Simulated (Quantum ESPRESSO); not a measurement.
## Geometry relaxation, with input and output: C

System: C (2 atoms in the cell).
Method: Kohn-Sham DFT of a periodic cell, PBE, SSSP 1.3 efficiency PBE, no spin polarisation (Quantum ESPRESSO 7.5).

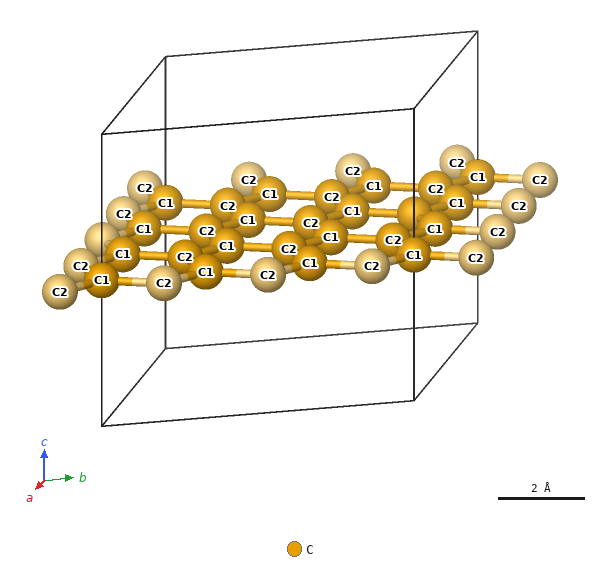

Fig. 1: The structure as given in the input (ball-and-stick view of the 3 × 3 repeat of the cell, with the vacuum cut short, seen slightly off an axis; neighbours outside the cell are drawn fainter; atoms are numbered from 1 in the order of the input). Near neighbours in the crystal (not all of them lie inside the picture): C has 3 C at 1.48 Å.

**Input**
```
&CONTROL
  calculation = 'relax'
  prefix = 'pwscf'
  outdir = './tmp'
  pseudo_dir = './pseudo'
  tprnfor = .true.
  disk_io = 'low'
  nstep = 40
  forc_conv_thr = 0.0004
  etot_conv_thr = 1d-05
/
&SYSTEM
  ibrav = 0
  nat = 2
  ntyp = 1
  ecutwfc = 55
  ecutrho = 440
  nbnd = 9
  occupations = 'smearing'
  smearing = 'mv'
  degauss = 0.00734986
/
&ELECTRONS
  conv_thr = 4d-10
  electron_maxstep = 120
  mixing_beta = 0.5
/
&IONS
  ion_dynamics = 'bfgs'
/
ATOMIC_SPECIES
C     12.0110 C.pbe-n-kjpaw_psl.1.0.0.UPF
CELL_PARAMETERS angstrom
   2.5594400000    0.0000000000    0.0000000000
  -1.2797200000    2.2165400594    0.0000000000
   0.0000000000    0.0000000000   16.0000000000
ATOMIC_POSITIONS crystal
C      0.0000000000    0.0000000000    0.5000000000
C      0.3333333333    0.6666666667    0.5000000000
K_POINTS automatic
18 18 1 0 0 0
```

Machine: 1 thread of Intel Xeon @ 2.50GHz (Skylake/Cascade Lake), 96 GiB of memory available, shared host.

Launched with:
```bash
OMP_NUM_THREADS=1 pw.x -in pw.in > pw.out
```

**Output**
```
This program is part of the open-source Quantum ESPRESSO suite
     for quantum simulation of materials; please cite
         "P. Giannozzi et al., J. Phys.:Condens. Matter 21 395502 (2009);
         "P. Giannozzi et al., J. Phys.:Condens. Matter 29 465901 (2017);
         "P. Giannozzi et al., J. Chem. Phys. 152 154105 (2020);
          URL
     in publications or presentations arising from this work. More details at

     file C.pbe-n-kjpaw_psl.1.0.0.UPF: wavefunction(s)  2S 2P renormalized
     Message from routine setup:
     using ibrav=0 with symmetry is DISCOURAGED, use correct ibrav instead

     G-vector sticks info
     --------------------
     sticks:   dense  smooth     PW     G-vecs:    dense   smooth      PW
     Sum         703     361    109                95271    33839    5887

     Using Slab Decomposition

     bravais-lattice index     =            0
     lattice parameter (alat)  =       4.8366  a.u.
     unit-cell volume          =     612.5438 (a.u.)^3
     number of atoms/cell      =            2
     number of atomic types    =            1
     number of electrons       =         8.00
     number of Kohn-Sham states=            9
     kinetic-energy cutoff     =      55.0000  Ry
     charge density cutoff     =     440.0000  Ry
     scf convergence threshold =      4.0E-10
     mixing beta               =       0.5000
     number of iterations used =            8  plain     mixing
     energy convergence thresh.=      1.0E-05
     force convergence thresh. =      4.0E-04
     Exchange-correlation= SLA  PW   PBX  PBC
                           (   1   4   3   4   0   0   0)
     nstep                     =           40

     celldm(1)=   4.836641  celldm(2)=   0.000000  celldm(3)=   0.000000
     celldm(4)=   0.000000  celldm(5)=   0.000000  celldm(6)=   0.000000

     crystal axes: (cart. coord. in units of alat)
               a(1) = (   1.000000   0.000000   0.000000 )
               a(2) = (  -0.500000   0.866025   0.000000 )
               a(3) = (   0.000000   0.000000   6.251367 )

     reciprocal axes: (cart. coord. in units 2 pi/alat)
               b(1) = (  1.000000  0.577350 -0.000000 )
               b(2) = (  0.000000  1.154701  0.000000 )
               b(3) = (  0.000000 -0.000000  0.159965 )

     PseudoPot. # 1 for C  read from file:
     C.pbe-n-kjpaw_psl.1.0.0.UPF
     Pseudo is Projector augmented-wave + core cor, Zval =  4.0
     Generated using "atomic" code by A. Dal Corso  v.5.1
     Shape of augmentation charge: PSQ
     Using radial grid of 1073 points,  4 beta functions with:
                l(1) =   0
                l(2) =   0
                l(3) =   1
                l(4) =   1
     Q(r) pseudized with 0 coefficients

     atomic species   valence    mass     pseudopotential
     C                 4.00    12.01100     C ( 1.00)

     24 Sym. Ops., with inversion, found (12 have fractional translation)

   Cartesian axes

     site n.     atom                  positions (alat units)
         1        C      tau(   1) = (   0.0000000   0.0000000   3.1256837  )
         2        C      tau(   2) = (  -0.0000000   0.5773503   3.1256837  )

     number of k points=    37  Marzari-Vanderbilt smearing, width (Ry)=  0.0073
                       cart. coord. in units 2pi/alat
        k(    1) = (   0.0000000   0.0000000   0.0000000), wk =   0.0061728
        k(    2) = (   0.0000000   0.0641500   0.0000000), wk =   0.0370370
        k(    3) = (   0.0000000   0.1283001   0.0000000), wk =   0.0370370
        k(    4) = (   0.0000000   0.1924501   0.0000000), wk =   0.0370370
        k(    5) = (   0.0000000   0.2566001   0.0000000), wk =   0.0370370
        k(    6) = (   0.0000000   0.3207501   0.0000000), wk =   0.0370370
        k(    7) = (   0.0000000   0.3849002   0.0000000), wk =   0.0370370
        k(    8) = (   0.0000000   0.4490502   0.0000000), wk =   0.0370370
        k(    9) = (   0.0000000   0.5132002   0.0000000), wk =   0.0370370
        k(   10) = (   0.0000000  -0.5773503   0.0000000), wk =   0.0185185
        k(   11) = (   0.0555556   0.0962250   0.0000000), wk =   0.0370370
        k(   12) = (   0.0555556   0.1603751   0.0000000), wk =   0.0740741
        k(   13) = (   0.0555556   0.2245251   0.0000000), wk =   0.0740741
        k(   14) = (   0.0555556   0.2886751   0.0000000), wk =   0.0740741
        k(   15) = (   0.0555556   0.3528252   0.0000000), wk =   0.0740741
        k(   16) = (   0.0555556   0.4169752   0.0000000), wk =   0.0740741
        k(   17) = (   0.0555556   0.4811252   0.0000000), wk =   0.0740741
        k(   18) = (   0.0555556   0.5452753   0.0000000), wk =   0.0740741
        k(   19) = (   0.1111111   0.1924501   0.0000000), wk =   0.0370370
        k(   20) = (   0.1111111   0.2566001   0.0000000), wk =   0.0740741
        k(   21) = (   0.1111111   0.3207501   0.0000000), wk =   0.0740741
        k(   22) = (   0.1111111   0.3849002   0.0000000), wk =   0.0740741
        k(   23) = (   0.1111111   0.4490502   0.0000000), wk =   0.0740741
        k(   24) = (   0.1111111   0.5132002   0.0000000), wk =   0.0740741
        k(   25) = (   0.1111111   0.5773503   0.0000000), wk =   0.0370370
        k(   26) = (   0.1666667   0.2886751   0.0000000), wk =   0.0370370
        k(   27) = (   0.1666667   0.3528252   0.0000000), wk =   0.0740741
        k(   28) = (   0.1666667   0.4169752   0.0000000), wk =   0.0740741
        k(   29) = (   0.1666667   0.4811252   0.0000000), wk =   0.0740741
        k(   30) = (   0.1666667   0.5452753   0.0000000), wk =   0.0740741
        k(   31) = (   0.2222222   0.3849002   0.0000000), wk =   0.0370370
        k(   32) = (   0.2222222   0.4490502   0.0000000), wk =   0.0740741
        k(   33) = (   0.2222222   0.5132002   0.0000000), wk =   0.0740741
        k(   34) = (   0.2222222   0.5773503   0.0000000), wk =   0.0370370
        k(   35) = (   0.2777778   0.4811252   0.0000000), wk =   0.0370370
        k(   36) = (   0.2777778   0.5452753   0.0000000), wk =   0.0740741
        k(   37) = (   0.3333333   0.5773503   0.0000000), wk =   0.0123457

     Dense  grid:    95271 G-vectors     FFT dimensions: (  36,  36, 216)

     Smooth grid:    33839 G-vectors     FFT dimensions: (  24,  24, 144)

     Initial potential from superposition of free atoms

     starting charge       7.9999, renormalised to       8.0000

     negative rho (up, down):  3.897E-06 0.000E+00
     Starting wfcs are    8 randomized atomic wfcs +    1 random wfcs

     Self-consistent Calculation

     iteration #  1     ecut=    55.00 Ry     beta= 0.50
     Davidson diagonalization with overlap
     ethr =  1.00E-02,  avg # of iterations =  7.6

     negative rho (up, down):  9.795E-06 0.000E+00

     total energy              =     -36.86849557 Ry
     estimated scf accuracy    <       0.14329017 Ry

     iteration #  2     ecut=    55.00 Ry     beta= 0.50
     Davidson diagonalization with overlap
     ethr =  1.79E-03,  avg # of iterations =  3.1

     negative rho (up, down):  2.836E-05 0.000E+00

     total energy              =     -36.87226467 Ry
     estimated scf accuracy    <       0.01418470 Ry

     iteration #  3     ecut=    55.00 Ry     beta= 0.50
     Davidson diagonalization with overlap
     ethr =  1.77E-04,  avg # of iterations =  7.4

     negative rho (up, down):  3.408E-05 0.000E+00

     total energy              =     -36.87439814 Ry
     estimated scf accuracy    <       0.00053308 Ry

     iteration #  4     ecut=    55.00 Ry     beta= 0.50
     Davidson diagonalization with overlap
     c_bands:  1 eigenvalues not converged
     ethr =  6.66E-06,  avg # of iterations =  6.6

     negative rho (up, down):  2.844E-05 0.000E+00

     total energy              =     -36.87442398 Ry
     estimated scf accuracy    <       0.00007848 Ry

     iteration #  5     ecut=    55.00 Ry     beta= 0.50
     Davidson diagonalization with overlap
     c_bands:  1 eigenvalues not converged
     ethr =  9.81E-07,  avg # of iterations =  3.7

     negative rho (up, down):  2.741E-05 0.000E+00

     total energy              =     -36.87443871 Ry
     estimated scf accuracy    <       0.00000045 Ry

     iteration #  6     ecut=    55.00 Ry     beta= 0.50
     Davidson diagonalization with overlap
     ethr =  5.68E-09,  avg # of iterations =  2.9

     negative rho (up, down):  2.735E-05 0.000E+00

     total energy              =     -36.87443890 Ry
     estimated scf accuracy    <       0.00000006 Ry

     iteration #  7     ecut=    55.00 Ry     beta= 0.50
     Davidson diagonalization with overlap
     ethr =  7.68E-10,  avg # of iterations =  2.0

     negative rho (up, down):  2.756E-05 0.000E+00

     End of self-consistent calculation

          k = 0.0000 0.0000 0.0000 (  4211 PWs)   bands (ev):

   -20.9394  -9.1871  -5.3680  -5.3680   1.2613   2.0724   2.3913   4.0410
     5.3331

          k = 0.0000 0.0642 0.0000 (  4215 PWs)   bands (ev):

   -20.8712  -9.1076  -5.6556  -5.5067   1.3535   2.1652   2.4850   4.1331
     4.8902

          k = 0.0000 0.1283 0.0000 (  4224 PWs)   bands (ev):

   -20.6671  -8.8699  -6.4408  -5.8767   1.6301   2.4432   2.7663   4.4091
     5.1528

          k = 0.0000 0.1925 0.0000 (  4238 PWs)   bands (ev):

   -20.3282  -8.4773  -7.5598  -6.3775   2.0909   2.9054   3.2350   4.8663
     5.1760

          k = 0.0000 0.2566 0.0000 (  4228 PWs)   bands (ev):

   -19.8564  -8.8607  -7.9359  -6.9125   2.7349   3.5463   3.8902   4.8790
     4.9301

          k = 0.0000 0.3208 0.0000 (  4234 PWs)   bands (ev):

   -19.2554 -10.2357  -7.4127  -7.2574   3.5352   3.5598   4.4109   4.6337
     4.7557

          k = 0.0000 0.3849 0.0000 (  4252 PWs)   bands (ev):

   -18.5311 -11.6122  -7.8343  -6.4640   2.1854   4.3685   4.6000   5.4079
     5.7677

          k = 0.0000 0.4491 0.0000 (  4240 PWs)   bands (ev):

   -17.6964 -12.9363  -8.1504  -5.6049   0.8805   4.1969   5.7619   6.5928
     6.9836

          k = 0.0000 0.5132 0.0000 (  4228 PWs)   bands (ev):

   -16.7956 -14.1394  -8.3454  -4.8126  -0.1958   4.0756   7.1151   7.9433
     8.3844

          k = 0.0000-0.5774 0.0000 (  4252 PWs)   bands (ev):

   -16.1854 -14.8518  -8.4113  -4.4385  -0.6672   4.0341   8.5477   8.7019
     9.9807

          k = 0.0556 0.0962 0.0000 (  4221 PWs)   bands (ev):

   -20.7351  -8.9489  -6.1685  -5.7849   1.5379   2.3506   2.6725   4.3172
     5.0707

          k = 0.0556 0.1604 0.0000 (  4229 PWs)   bands (ev):

   -20.4635  -8.6337  -7.0735  -6.2685   1.9067   2.7208   3.0475   4.6845
     5.4024

          k = 0.0556 0.2245 0.0000 (  4231 PWs)   bands (ev):

   -20.0582  -8.2439  -8.1664  -6.8277   2.4593   3.2740   3.6098   5.2145
     5.3441

          k = 0.0556 0.2887 0.0000 (  4228 PWs)   bands (ev):

   -19.5217  -9.5560  -7.5555  -7.3730   3.1945   3.9531   4.2111   4.3581
     5.0956

          k = 0.0556 0.3528 0.0000 (  4223 PWs)   bands (ev):

   -18.8587 -10.9164  -7.8508  -6.8165   2.8114   4.1077   4.8301   4.9458
     5.3021

          k = 0.0556 0.4170 0.0000 (  4218 PWs)   bands (ev):

   -18.0778 -12.2590  -8.2295  -5.9816   1.4828   4.5923   5.2205   6.0402
     6.4225

          k = 0.0556 0.4811 0.0000 (  4232 PWs)   bands (ev):

   -17.2009 -13.5267  -8.4903  -5.1288   0.2732   4.4380   6.4847   7.3047
     7.7308

          k = 0.0556 0.5453 0.0000 (  4239 PWs)   bands (ev):

   -16.3407 -14.5869  -8.6231  -4.4810  -0.5610   4.3558   7.9135   8.7082
     9.2199

          k = 0.1111 0.1925 0.0000 (  4227 PWs)   bands (ev):

   -20.1256  -8.2436  -7.9432  -6.8992   2.3674   3.1827   3.5163   5.1422
     5.5686

          k = 0.1111 0.2566 0.0000 (  4225 PWs)   bands (ev):

   -19.6554  -9.0252  -7.7057  -7.5711   3.0115   3.8247   4.1722   4.4930
     5.7812

          k = 0.1111 0.3208 0.0000 (  4224 PWs)   bands (ev):

   -19.0567 -10.2576  -8.1616  -7.0312   3.2704   3.8372   4.6585   5.0143
     5.8065

          k = 0.1111 0.3849 0.0000 (  4205 PWs)   bands (ev):

   -18.3358 -11.5494  -8.6341  -6.2413   1.9967   4.8394   5.5696   5.6598
     6.0507

          k = 0.1111 0.4491 0.0000 (  4216 PWs)   bands (ev):

   -17.5059 -12.8235  -8.9775  -5.3826   0.7549   5.3648   6.0356   6.8278
     7.2635

          k = 0.1111 0.5132 0.0000 (  4226 PWs)   bands (ev):

   -16.6112 -13.9978  -9.1857  -4.5815  -0.2915   5.2465   7.3770   8.1295
     8.6620

          k = 0.1111 0.5774 0.0000 (  4214 PWs)   bands (ev):

   -16.0044 -14.6997  -9.2554  -4.1957  -0.7617   5.2048   8.7749   8.9519
     9.2274

          k = 0.1667 0.2887 0.0000 (  4222 PWs)   bands (ev):

   -19.1230  -9.9189  -8.3979  -7.1032   3.4459   3.7462   4.5577   4.9218
     6.4992

          k = 0.1667 0.3528 0.0000 (  4208 PWs)   bands (ev):

   -18.4658 -10.9678  -9.1000  -6.3735   2.3052   4.6607   5.4629   5.8574
     6.9125

          k = 0.1667 0.4170 0.0000 (  4213 PWs)   bands (ev):

   -17.6933 -12.1274  -9.6045  -5.5450   1.1309   5.7491   6.5281   6.7074
     6.9884

          k = 0.1667 0.4811 0.0000 (  4209 PWs)   bands (ev):

   -16.8279 -13.2949  -9.9266  -4.6857   0.0207   6.5331   7.0246   7.7072
     8.2884

          k = 0.1667 0.5453 0.0000 (  4230 PWs)   bands (ev):

   -15.9786 -14.3070 -10.0841  -4.0066  -0.7906   6.4549   8.4125   8.7730
     9.7532

          k = 0.2222 0.3849 0.0000 (  4204 PWs)   bands (ev):

   -17.7564 -11.7550  -9.9647  -5.6007   1.2760   5.6604   6.4244   6.8856
     8.1563

          k = 0.2222 0.4491 0.0000 (  4198 PWs)   bands (ev):

   -16.9428 -12.6865 -10.5755  -4.7488   0.2306   6.8254   7.4763   8.0332
     8.1340

          k = 0.2222 0.5132 0.0000 (  4198 PWs)   bands (ev):

   -16.0676 -13.6851 -10.9091  -3.9162  -0.7237   7.8846   8.1762   8.3396
     9.4882

          k = 0.2222 0.5774 0.0000 (  4200 PWs)   bands (ev):

   -15.4629 -14.3408 -11.0136  -3.4729  -1.2088   7.8621   8.5925   9.3643
     9.6729

          k = 0.2778 0.4811 0.0000 (  4192 PWs)   bands (ev):

   -16.1083 -13.3214 -11.3369  -3.8922  -0.6817   8.0393   8.1720   9.1848
     9.3604

          k = 0.2778 0.5453 0.0000 (  4192 PWs)   bands (ev):

   -15.2765 -14.0583 -11.7243  -3.1060  -1.4913   8.2834   9.1112   9.3601
    10.2331

          k = 0.3333 0.5774 0.0000 (  4194 PWs)   bands (ev):

   -14.5651 -14.5651 -12.0659  -2.2888  -2.2888   8.1705   9.7185   9.7186
    10.7042

     the Fermi energy is    -2.2749 ev

!    total energy              =     -36.87443891 Ry
     total all-electron energy =      -152.402635 Ry
     estimated scf accuracy    <          2.3E-10 Ry
     smearing contrib. (-TS)   =      -0.00002978 Ry
     internal energy E=F+TS    =     -36.87440913 Ry

     The total energy is F=E-TS. E is the sum of the following terms:
     one-electron contribution =    -157.69689081 Ry
     hartree contribution      =      80.31632814 Ry
     xc contribution           =      -9.11129034 Ry
     ewald contribution        =      61.94487577 Ry
     one-center paw contrib.   =     -12.32743190 Ry

     convergence has been achieved in   7 iterations

     negative rho (up, down):  2.756E-05 0.000E+00

     Forces acting on atoms (cartesian axes, Ry/au):

     atom    1 type  1   force =     0.00000000    0.00000000    0.00000000
     atom    2 type  1   force =     0.00000000    0.00000000    0.00000000

     Total force =     0.000000     Total SCF correction =     0.000000

     BFGS Geometry Optimization
     Energy error            =      0.0E+00 Ry
     Gradient error          =      0.0E+00 Ry/Bohr

     bfgs converged in   1 scf cycles and   0 bfgs steps
     (criteria: energy <  1.0E-05 Ry, force <  4.0E-04 Ry/Bohr)

     End of BFGS Geometry Optimization

     Final energy             =     -36.8744389109 Ry
Begin final coordinates

ATOMIC_POSITIONS (crystal)
C                0.0000000000        0.0000000000        0.5000000000
C                0.3333333333        0.6666666667        0.5000000000
End final coordinates

=------------------------------------------------------------------------------=
   JOB DONE.
=------------------------------------------------------------------------------=
```

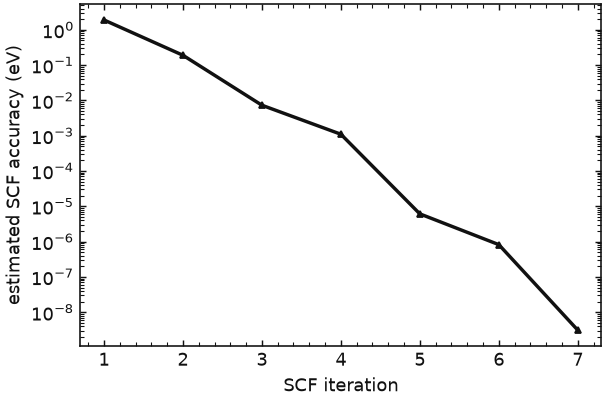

Fig. 2: Convergence of the self-consistent field: estimated SCF accuracy against the iteration. The field takes 7 iterations in all.

**Results in brief**

| quantity | value |
| --- | --- |
| outcome | converged |
| electrons treated | 8 |
| free energy | −501.7023 eV |
| Fermi energy | −2.275 eV |
| gap on the k-point mesh | none (metallic) |
| final volume | 90.77 Å³ |
| largest force (length of the vector) | under 0.001 eV/Å |
| wall time | 23 s |
| peak memory | 0.15 GiB |

Notes on the run: negative rho.
